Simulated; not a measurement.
**Run report: CH7Al, molecular dynamics (part 1 of 5)**

- system: CH7Al
- method: RKS r2SCAN/def2-SVP

It belongs to a series of runs on one base structure; here: dynamics from the highest image of the converged band. Figures and captions count atoms from 1; the log counts them from 0 in places.

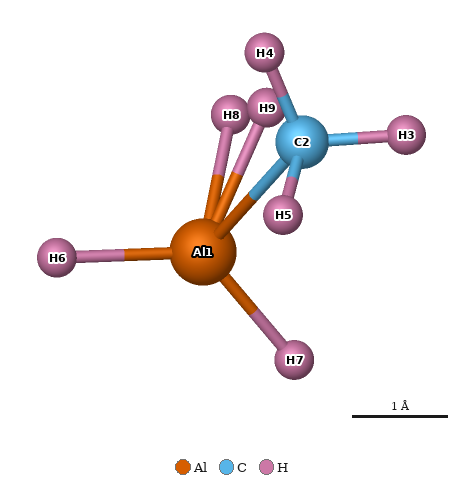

Figure 1. The input geometry (ball-and-stick view, seen at a tilt; atoms are numbered from 1 in the order of the input). Sticks mark near contacts. Bond lengths as drawn: Al–C 2.14 Å, Al–H 1.58 to 1.74 Å and C–H 1.10 to 1.11 Å.

### Input
```yaml
crystal:
  periodic: [false, false, false]
  atoms:
    - { symbol: Al, position_ang: [-0.044592, -0.289239, 0.084738] }
    - { symbol: C, position_ang: [-0.026864, -0.074084, 2.215862] }
    - { symbol: H, position_ang: [-0.989101, -0.160175, 2.742318] }
    - { symbol: H, position_ang: [0.774148, -0.485989, 2.848107] }
    - { symbol: H, position_ang: [0.191969, 1.006965, 2.121101] }
    - { symbol: H, position_ang: [1.407386, -0.048545, -0.490287] }
    - { symbol: H, position_ang: [-1.44502, 0.193096, -0.465769] }
    - { symbol: H, position_ang: [-0.182902, -1.966569, 0.54179] }
    - { symbol: H, position_ang: [-0.113224, -1.319161, 1.387838] }
basis:
  gaussian: { orbitals: def2-SVP }
hamiltonian:
  xc: r2scan
md:
  timestep: 0.5
  n_steps: 200
  ensemble: nve
  temperature: 300.0
  initial_velocities: maxwell_boltzmann
  seed: 6743
```

Hardware: 1 thread of Arm Neoverse V1, 24 GiB of memory available, shared host.

Run as:
```bash
dft run input.yaml --threads 1 --pin off --max-ram 2048MiB --backend cpu --events-out ev --progress --plain --runs-dir out
```

### Log
```
Engine: dft, aarch64-unknown-linux-gnu
Functional definition: r2SCAN
  parameter k0 = 0.174
  parameter k1 = 0.065
  parameter a1 = 4.9479
  exchange = r2scan_x(k0 = k0, k1 = k1, a1 = a1)
  correlation = r2scan_c
757 factors; their error is unknown
mean field evaluation 1: about -7736.1586 eV, gradient 4.6e1 eV
mean field evaluation 2: about -7729.7039 eV, gradient 6.2e1 eV
mean field evaluation 4: about -7741.5296 eV, gradient 1.4e0 eV
mean field evaluation 8: about -7741.5051 eV, gradient 1.7e-1 eV
mean field -7741.50516994 eV, -284.4950676147 hartree, gradient 5.8e-5 eV, S^2 0.000000; 0 other end points of the search recorded, 0 dependent functions left out
the calculation of the forces begins
reference -7741.50518115 eV, -284.4950680267 hartree; 13, 13 occupied and 54, 54 virtual orbitals, 757 factors
md step     0: t =     0.00 fs  T =   300.0 K  F+E_penalty+E_count = -7741.50516994 eV  E_kin = 0.271446 eV  conserved = -7741.23372394 eV  (23 SCF iters)
these checks for a lower state are left out or cut short: starts, cluster_reference, orbital_swaps, neighbouring_geometries, increment
757 factors; their error is unknown
mean field evaluation 16: about -7741.5340 eV, gradient 7.6e-1 eV
mean field -7741.50337685 eV, -284.4950017199 hartree, gradient 2.2e-5 eV, S^2 0.000000; 0 other end points of the search recorded, 0 dependent functions left out
the calculation of the forces begins
reference -7741.50338807 eV, -284.4950021320 hartree; 13, 13 occupied and 54, 54 virtual orbitals, 757 factors
md step     1: t =     0.50 fs  T =   298.1 K  F+E_penalty+E_count = -7741.50337685 eV  E_kin = 0.269703 eV  conserved = -7741.23367428 eV  (27 SCF iters)
[... from here on the SCF iterations and repeated set-up lines of each step are left out, up to the last step ...]
md step     2: t =     1.00 fs  T =   291.7 K  F+E_penalty+E_count = -7741.49751954 eV  E_kin = 0.263963 eV  conserved = -7741.23355679 eV  (28 SCF iters)
md step     3: t =     1.50 fs  T =   282.9 K  F+E_penalty+E_count = -7741.48939710 eV  E_kin = 0.255994 eV  conserved = -7741.23340358 eV  (27 SCF iters)
md step     4: t =     2.00 fs  T =   274.2 K  F+E_penalty+E_count = -7741.48138787 eV  E_kin = 0.248135 eV  conserved = -7741.23325335 eV  (27 SCF iters)
md step     5: t =     2.50 fs  T =   268.2 K  F+E_penalty+E_count = -7741.47584284 eV  E_kin = 0.242701 eV  conserved = -7741.23314174 eV  (27 SCF iters)
md step     6: t =     3.00 fs  T =   266.8 K  F+E_penalty+E_count = -7741.47453725 eV  E_kin = 0.241447 eV  conserved = -7741.23309004 eV  (26 SCF iters)
md step     7: t =     3.50 fs  T =   271.0 K  F+E_penalty+E_count = -7741.47834157 eV  E_kin = 0.245240 eV  conserved = -7741.23310151 eV  (27 SCF iters)
md step     8: t =     4.00 fs  T =   280.7 K  F+E_penalty+E_count = -7741.48717736 eV  E_kin = 0.254014 eV  conserved = -7741.23316308 eV  (26 SCF iters)
md step     9: t =     4.50 fs  T =   295.1 K  F+E_penalty+E_count = -7741.50022564 eV  E_kin = 0.266973 eV  conserved = -7741.23325291 eV  (26 SCF iters)
md step    10: t =     5.00 fs  T =   312.7 K  F+E_penalty+E_count = -7741.51627887 eV  E_kin = 0.282931 eV  conserved = -7741.23334776 eV  (26 SCF iters)
md step    11: t =     5.50 fs  T =   332.3 K  F+E_penalty+E_count = -7741.53412009 eV  E_kin = 0.300692 eV  conserved = -7741.23342760 eV  (27 SCF iters)
md step    12: t =     6.00 fs  T =   353.0 K  F+E_penalty+E_count = -7741.55285188 eV  E_kin = 0.319376 eV  conserved = -7741.23347608 eV  (26 SCF iters)
md step    13: t =     6.50 fs  T =   374.3 K  F+E_penalty+E_count = -7741.57215450 eV  E_kin = 0.338675 eV  conserved = -7741.23347996 eV  (26 SCF iters)
md step    14: t =     7.00 fs  T =   396.8 K  F+E_penalty+E_count = -7741.59247390 eV  E_kin = 0.359043 eV  conserved = -7741.23343048 eV  (26 SCF iters)
md step    15: t =     7.50 fs  T =   421.9 K  F+E_penalty+E_count = -7741.61510366 eV  E_kin = 0.381771 eV  conserved = -7741.23333313 eV  (26 SCF iters)
md step    16: t =     8.00 fs  T =   451.8 K  F+E_penalty+E_count = -7741.64201772 eV  E_kin = 0.408795 eV  conserved = -7741.23322231 eV  (26 SCF iters)
md step    17: t =     8.50 fs  T =   488.6 K  F+E_penalty+E_count = -7741.67525236 eV  E_kin = 0.442086 eV  conserved = -7741.23316680 eV  (24 SCF iters)
md step    18: t =     9.00 fs  T =   533.3 K  F+E_penalty+E_count = -7741.71581915 eV  E_kin = 0.482580 eV  conserved = -7741.23323909 eV  (27 SCF iters)
md step    19: t =     9.50 fs  T =   584.8 K  F+E_penalty+E_count = -7741.76263165 eV  E_kin = 0.529174 eV  conserved = -7741.23345733 eV  (27 SCF iters)
md step    20: t =    10.00 fs  T =   639.4 K  F+E_penalty+E_count = -7741.81229187 eV  E_kin = 0.578541 eV  conserved = -7741.23375066 eV  (27 SCF iters)
md step    21: t =    10.50 fs  T =   692.1 K  F+E_penalty+E_count = -7741.86020919 eV  E_kin = 0.626217 eV  conserved = -7741.23399242 eV  (27 SCF iters)
md step    22: t =    11.00 fs  T =   738.8 K  F+E_penalty+E_count = -7741.90253731 eV  E_kin = 0.668457 eV  conserved = -7741.23408047 eV  (27 SCF iters)
md step    23: t =    11.50 fs  T =   777.8 K  F+E_penalty+E_count = -7741.93776364 eV  E_kin = 0.703773 eV  conserved = -7741.23399105 eV  (27 SCF iters)
md step    24: t =    12.00 fs  T =   810.5 K  F+E_penalty+E_count = -7741.96711613 eV  E_kin = 0.733337 eV  conserved = -7741.23377960 eV  (27 SCF iters)
md step    25: t =    12.50 fs  T =   840.2 K  F+E_penalty+E_count = -7741.99374476 eV  E_kin = 0.760199 eV  conserved = -7741.23354533 eV  (27 SCF iters)
md step    26: t =    13.00 fs  T =   870.7 K  F+E_penalty+E_count = -7742.02119530 eV  E_kin = 0.787805 eV  conserved = -7741.23339010 eV  (26 SCF iters)
md step    27: t =    13.50 fs  T =   904.5 K  F+E_penalty+E_count = -7742.05181625 eV  E_kin = 0.818429 eV  conserved = -7741.23338727 eV  (26 SCF iters)
md step    28: t =    14.00 fs  T =   941.7 K  F+E_penalty+E_count = -7742.08561628 eV  E_kin = 0.852059 eV  conserved = -7741.23355699 eV  (26 SCF iters)
md step    29: t =    14.50 fs  T =   979.3 K  F+E_penalty+E_count = -7742.11997401 eV  E_kin = 0.886126 eV  conserved = -7741.23384770 eV  (26 SCF iters)
md step    30: t =    15.00 fs  T =  1012.7 K  F+E_penalty+E_count = -7742.15047346 eV  E_kin = 0.916336 eV  conserved = -7741.23413746 eV  (26 SCF iters)
md step    31: t =    15.50 fs  T =  1037.3 K  F+E_penalty+E_count = -7742.17282746 eV  E_kin = 0.938563 eV  conserved = -7741.23426461 eV  (26 SCF iters)
md step    32: t =    16.00 fs  T =  1051.2 K  F+E_penalty+E_count = -7742.18529509 eV  E_kin = 0.951167 eV  conserved = -7741.23412809 eV  (26 SCF iters)
md step    33: t =    16.50 fs  T =  1056.9 K  F+E_penalty+E_count = -7742.19008658 eV  E_kin = 0.956287 eV  conserved = -7741.23379959 eV  (26 SCF iters)
md step    34: t =    17.00 fs  T =  1059.5 K  F+E_penalty+E_count = -7742.19216046 eV  E_kin = 0.958639 eV  conserved = -7741.23352186 eV  (26 SCF iters)
md step    35: t =    17.50 fs  T =  1063.3 K  F+E_penalty+E_count = -7742.19559649 eV  E_kin = 0.962082 eV  conserved = -7741.23351402 eV  (27 SCF iters)
md step    36: t =    18.00 fs  T =  1068.4 K  F+E_penalty+E_count = -7742.20048335 eV  E_kin = 0.966745 eV  conserved = -7741.23373809 eV  (24 SCF iters)
md step    37: t =    18.50 fs  T =  1071.5 K  F+E_penalty+E_count = -7742.20344753 eV  E_kin = 0.969486 eV  conserved = -7741.23396168 eV  (27 SCF iters)
md step    38: t =    19.00 fs  T =  1068.8 K  F+E_penalty+E_count = -7742.20103224 eV  E_kin = 0.967030 eV  conserved = -7741.23400264 eV  (27 SCF iters)
md step    39: t =    19.50 fs  T =  1059.5 K  F+E_penalty+E_count = -7742.19248555 eV  E_kin = 0.958634 eV  conserved = -7741.23385160 eV  (27 SCF iters)
md step    40: t =    20.00 fs  T =  1045.9 K  F+E_penalty+E_count = -7742.18001027 eV  E_kin = 0.946389 eV  conserved = -7741.23362123 eV  (27 SCF iters)
md step    41: t =    20.50 fs  T =  1031.9 K  F+E_penalty+E_count = -7742.16711072 eV  E_kin = 0.933672 eV  conserved = -7741.23343872 eV  (27 SCF iters)
md step    42: t =    21.00 fs  T =  1020.3 K  F+E_penalty+E_count = -7742.15661248 eV  E_kin = 0.923230 eV  conserved = -7741.23338203 eV  (27 SCF iters)
md step    43: t =    21.50 fs  T =  1012.3 K  F+E_penalty+E_count = -7742.14939202 eV  E_kin = 0.915928 eV  conserved = -7741.23346381 eV  (27 SCF iters)
md step    44: t =    22.00 fs  T =  1006.2 K  F+E_penalty+E_count = -7742.14411457 eV  E_kin = 0.910469 eV  conserved = -7741.23364562 eV  (27 SCF iters)
md step    45: t =    22.50 fs  T =   999.1 K  F+E_penalty+E_count = -7742.13787525 eV  E_kin = 0.904039 eV  conserved = -7741.23383632 eV  (27 SCF iters)
md step    46: t =    23.00 fs  T =   987.8 K  F+E_penalty+E_count = -7742.12770088 eV  E_kin = 0.893800 eV  conserved = -7741.23390103 eV  (27 SCF iters)
md step    47: t =    23.50 fs  T =   971.3 K  F+E_penalty+E_count = -7742.11260254 eV  E_kin = 0.878857 eV  conserved = -7741.23374533 eV  (27 SCF iters)
md step    48: t =    24.00 fs  T =   952.2 K  F+E_penalty+E_count = -7742.09496866 eV  E_kin = 0.861559 eV  conserved = -7741.23340953 eV  (27 SCF iters)
md step    49: t =    24.50 fs  T =   935.7 K  F+E_penalty+E_count = -7742.07976034 eV  E_kin = 0.846625 eV  conserved = -7741.23313576 eV  (27 SCF iters)
md step    50: t =    25.00 fs  T =   925.9 K  F+E_penalty+E_count = -7742.07096164 eV  E_kin = 0.837790 eV  conserved = -7741.23317121 eV  (27 SCF iters)
md step    51: t =    25.50 fs  T =   922.2 K  F+E_penalty+E_count = -7742.06797093 eV  E_kin = 0.834446 eV  conserved = -7741.23352503 eV  (27 SCF iters)
md step    52: t =    26.00 fs  T =   919.1 K  F+E_penalty+E_count = -7742.06554991 eV  E_kin = 0.831622 eV  conserved = -7741.23392748 eV  (27 SCF iters)
md step    53: t =    26.50 fs  T =   910.3 K  F+E_penalty+E_count = -7742.05772415 eV  E_kin = 0.823626 eV  conserved = -7741.23409820 eV  (27 SCF iters)
md step    54: t =    27.00 fs  T =   893.0 K  F+E_penalty+E_count = -7742.04195914 eV  E_kin = 0.807997 eV  conserved = -7741.23396177 eV  (24 SCF iters)
md step    55: t =    27.50 fs  T =   869.6 K  F+E_penalty+E_count = -7742.02042575 eV  E_kin = 0.786801 eV  conserved = -7741.23362522 eV  (27 SCF iters)
md step    56: t =    28.00 fs  T =   845.6 K  F+E_penalty+E_count = -7741.99841526 eV  E_kin = 0.765145 eV  conserved = -7741.23327066 eV  (27 SCF iters)
md step    57: t =    28.50 fs  T =   827.3 K  F+E_penalty+E_count = -7741.98157058 eV  E_kin = 0.748530 eV  conserved = -7741.23304075 eV  (27 SCF iters)
md step    58: t =    29.00 fs  T =   818.4 K  F+E_penalty+E_count = -7741.97355498 eV  E_kin = 0.740540 eV  conserved = -7741.23301483 eV  (27 SCF iters)
md step    59: t =    29.50 fs  T =   819.6 K  F+E_penalty+E_count = -7741.97476360 eV  E_kin = 0.741567 eV  conserved = -7741.23319679 eV  (27 SCF iters)
md step    60: t =    30.00 fs  T =   827.6 K  F+E_penalty+E_count = -7741.98229209 eV  E_kin = 0.748790 eV  conserved = -7741.23350175 eV  (27 SCF iters)
md step    61: t =    30.50 fs  T =   837.2 K  F+E_penalty+E_count = -7741.99131710 eV  E_kin = 0.757546 eV  conserved = -7741.23377101 eV  (27 SCF iters)
md step    62: t =    31.00 fs  T =   844.1 K  F+E_penalty+E_count = -7741.99760936 eV  E_kin = 0.763777 eV  conserved = -7741.23383269 eV  (27 SCF iters)
md step    63: t =    31.50 fs  T =   847.1 K  F+E_penalty+E_count = -7742.00010026 eV  E_kin = 0.766462 eV  conserved = -7741.23363787 eV  (27 SCF iters)
md step    64: t =    32.00 fs  T =   849.0 K  F+E_penalty+E_count = -7742.00155940 eV  E_kin = 0.768214 eV  conserved = -7741.23334525 eV  (27 SCF iters)
md step    65: t =    32.50 fs  T =   854.2 K  F+E_penalty+E_count = -7742.00615523 eV  E_kin = 0.772920 eV  conserved = -7741.23323540 eV  (27 SCF iters)
md step    66: t =    33.00 fs  T =   864.3 K  F+E_penalty+E_count = -7742.01544374 eV  E_kin = 0.782023 eV  conserved = -7741.23342025 eV  (27 SCF iters)
md step    67: t =    33.50 fs  T =   876.4 K  F+E_penalty+E_count = -7742.02675243 eV  E_kin = 0.793023 eV  conserved = -7741.23372910 eV  (27 SCF iters)
md step    68: t =    34.00 fs  T =   886.0 K  F+E_penalty+E_count = -7742.03559611 eV  E_kin = 0.801690 eV  conserved = -7741.23390648 eV  (26 SCF iters)
md step    69: t =    34.50 fs  T =   890.3 K  F+E_penalty+E_count = -7742.03940048 eV  E_kin = 0.805551 eV  conserved = -7741.23384965 eV  (26 SCF iters)
md step    70: t =    35.00 fs  T =   890.2 K  F+E_penalty+E_count = -7742.03909807 eV  E_kin = 0.805457 eV  conserved = -7741.23364096 eV  (26 SCF iters)
md step    71: t =    35.50 fs  T =   889.2 K  F+E_penalty+E_count = -7742.03797972 eV  E_kin = 0.804550 eV  conserved = -7741.23342957 eV  (26 SCF iters)
md step    72: t =    36.00 fs  T =   890.9 K  F+E_penalty+E_count = -7742.03941834 eV  E_kin = 0.806088 eV  conserved = -7741.23333014 eV  (24 SCF iters)
md step    73: t =    36.50 fs  T =   897.0 K  F+E_penalty+E_count = -7742.04502683 eV  E_kin = 0.811638 eV  conserved = -7741.23338862 eV  (26 SCF iters)
md step    74: t =    37.00 fs  T =   906.6 K  F+E_penalty+E_count = -7742.05388567 eV  E_kin = 0.820303 eV  conserved = -7741.23358241 eV  (26 SCF iters)
md step    75: t =    37.50 fs  T =   916.3 K  F+E_penalty+E_count = -7742.06289826 eV  E_kin = 0.829071 eV  conserved = -7741.23382730 eV  (26 SCF iters)
md step    76: t =    38.00 fs  T =   921.9 K  F+E_penalty+E_count = -7742.06817409 eV  E_kin = 0.834187 eV  conserved = -7741.23398683 eV  (26 SCF iters)
md step    77: t =    38.50 fs  T =   920.9 K  F+E_penalty+E_count = -7742.06720727 eV  E_kin = 0.833289 eV  conserved = -7741.23391798 eV  (26 SCF iters)
md step    78: t =    39.00 fs  T =   914.5 K  F+E_penalty+E_count = -7742.06103063 eV  E_kin = 0.827448 eV  conserved = -7741.23358305 eV  (26 SCF iters)
md step    79: t =    39.50 fs  T =   907.9 K  F+E_penalty+E_count = -7742.05465772 eV  E_kin = 0.821502 eV  conserved = -7741.23315538 eV  (26 SCF iters)
md step    80: t =    40.00 fs  T =   907.9 K  F+E_penalty+E_count = -7742.05439816 eV  E_kin = 0.821448 eV  conserved = -7741.23294967 eV  (26 SCF iters)
md step    81: t =    40.50 fs  T =   917.4 K  F+E_penalty+E_count = -7742.06324483 eV  E_kin = 0.830101 eV  conserved = -7741.23314388 eV  (26 SCF iters)
md step    82: t =    41.00 fs  T =   933.6 K  F+E_penalty+E_count = -7742.07832977 eV  E_kin = 0.844741 eV  conserved = -7741.23358832 eV  (26 SCF iters)
md step    83: t =    41.50 fs  T =   949.5 K  F+E_penalty+E_count = -7742.09306788 eV  E_kin = 0.859105 eV  conserved = -7741.23396328 eV  (26 SCF iters)
md step    84: t =    42.00 fs  T =   959.0 K  F+E_penalty+E_count = -7742.10183154 eV  E_kin = 0.867765 eV  conserved = -7741.23406630 eV  (26 SCF iters)
md step    85: t =    42.50 fs  T =   960.6 K  F+E_penalty+E_count = -7742.10305675 eV  E_kin = 0.869146 eV  conserved = -7741.23391054 eV  (26 SCF iters)
md step    86: t =    43.00 fs  T =   956.6 K  F+E_penalty+E_count = -7742.09917286 eV  E_kin = 0.865538 eV  conserved = -7741.23363449 eV  (26 SCF iters)
md step    87: t =    43.50 fs  T =   951.7 K  F+E_penalty+E_count = -7742.09452761 eV  E_kin = 0.861140 eV  conserved = -7741.23338807 eV  (26 SCF iters)
md step    88: t =    44.00 fs  T =   950.2 K  F+E_penalty+E_count = -7742.09301560 eV  E_kin = 0.859739 eV  conserved = -7741.23327637 eV  (26 SCF iters)
md step    89: t =    44.50 fs  T =   953.8 K  F+E_penalty+E_count = -7742.09637990 eV  E_kin = 0.863040 eV  conserved = -7741.23334020 eV  (26 SCF iters)
md step    90: t =    45.00 fs  T =   961.5 K  F+E_penalty+E_count = -7742.10356942 eV  E_kin = 0.870025 eV  conserved = -7741.23354438 eV  (26 SCF iters)
md step    91: t =    45.50 fs  T =   969.9 K  F+E_penalty+E_count = -7742.11134712 eV  E_kin = 0.877574 eV  conserved = -7741.23377307 eV  (24 SCF iters)
md step    92: t =    46.00 fs  T =   975.1 K  F+E_penalty+E_count = -7742.11615626 eV  E_kin = 0.882293 eV  conserved = -7741.23386276 eV  (26 SCF iters)
md step    93: t =    46.50 fs  T =   975.8 K  F+E_penalty+E_count = -7742.11660898 eV  E_kin = 0.882897 eV  conserved = -7741.23371163 eV  (26 SCF iters)
md step    94: t =    47.00 fs  T =   974.3 K  F+E_penalty+E_count = -7742.11492994 eV  E_kin = 0.881522 eV  conserved = -7741.23340780 eV  (26 SCF iters)
md step    95: t =    47.50 fs  T =   975.1 K  F+E_penalty+E_count = -7742.11554248 eV  E_kin = 0.882325 eV  conserved = -7741.23321755 eV  (26 SCF iters)
md step    96: t =    48.00 fs  T =   981.2 K  F+E_penalty+E_count = -7742.12117309 eV  E_kin = 0.887834 eV  conserved = -7741.23333922 eV  (26 SCF iters)
md step    97: t =    48.50 fs  T =   990.7 K  F+E_penalty+E_count = -7742.13003941 eV  E_kin = 0.896365 eV  conserved = -7741.23367478 eV  (26 SCF iters)
md step    98: t =    49.00 fs  T =   998.3 K  F+E_penalty+E_count = -7742.13725280 eV  E_kin = 0.903318 eV  conserved = -7741.23393472 eV  (26 SCF iters)
md step    99: t =    49.50 fs  T =  1000.3 K  F+E_penalty+E_count = -7742.13900340 eV  E_kin = 0.905074 eV  conserved = -7741.23392901 eV  (26 SCF iters)
md step   100: t =    50.00 fs  T =   996.6 K  F+E_penalty+E_count = -7742.13543074 eV  E_kin = 0.901739 eV  conserved = -7741.23369167 eV  (26 SCF iters)
md step   101: t =    50.50 fs  T =   991.2 K  F+E_penalty+E_count = -7742.13021950 eV  E_kin = 0.896828 eV  conserved = -7741.23339186 eV  (26 SCF iters)
md step   102: t =    51.00 fs  T =   989.0 K  F+E_penalty+E_count = -7742.12806714 eV  E_kin = 0.894868 eV  conserved = -7741.23319882 eV  (27 SCF iters)
md step   103: t =    51.50 fs  T =   993.4 K  F+E_penalty+E_count = -7742.13202635 eV  E_kin = 0.898817 eV  conserved = -7741.23320903 eV  (27 SCF iters)
md step   104: t =    52.00 fs  T =  1004.1 K  F+E_penalty+E_count = -7742.14193507 eV  E_kin = 0.908506 eV  conserved = -7741.23342902 eV  (27 SCF iters)
md step   105: t =    52.50 fs  T =  1017.3 K  F+E_penalty+E_count = -7742.15429367 eV  E_kin = 0.920514 eV  conserved = -7741.23377924 eV  (26 SCF iters)
md step   106: t =    53.00 fs  T =  1027.2 K  F+E_penalty+E_count = -7742.16356063 eV  E_kin = 0.929455 eV  conserved = -7741.23410519 eV  (26 SCF iters)
md step   107: t =    53.50 fs  T =  1028.3 K  F+E_penalty+E_count = -7742.16462491 eV  E_kin = 0.930405 eV  conserved = -7741.23422037 eV  (26 SCF iters)
md step   108: t =    54.00 fs  T =  1018.6 K  F+E_penalty+E_count = -7742.15568450 eV  E_kin = 0.921674 eV  conserved = -7741.23401034 eV  (26 SCF iters)
md step   109: t =    54.50 fs  T =  1001.7 K  F+E_penalty+E_count = -7742.13988488 eV  E_kin = 0.906319 eV  conserved = -7741.23356630 eV  (26 SCF iters)
md step   110: t =    55.00 fs  T =   984.3 K  F+E_penalty+E_count = -7742.12382996 eV  E_kin = 0.890639 eV  conserved = -7741.23319103 eV  (24 SCF iters)
md step   111: t =    55.50 fs  T =   972.5 K  F+E_penalty+E_count = -7742.11308444 eV  E_kin = 0.879924 eV  conserved = -7741.23316063 eV  (26 SCF iters)
md step   112: t =    56.00 fs  T =   966.7 K  F+E_penalty+E_count = -7742.10816949 eV  E_kin = 0.874715 eV  conserved = -7741.23345420 eV  (26 SCF iters)
```

Run time: the r2SCAN/def2-SVP dynamics run behind this (9 atoms in its input) took 8.2 min of wall time on one thread of Arm Neoverse V1. The machine was shared, and the program was a development build.
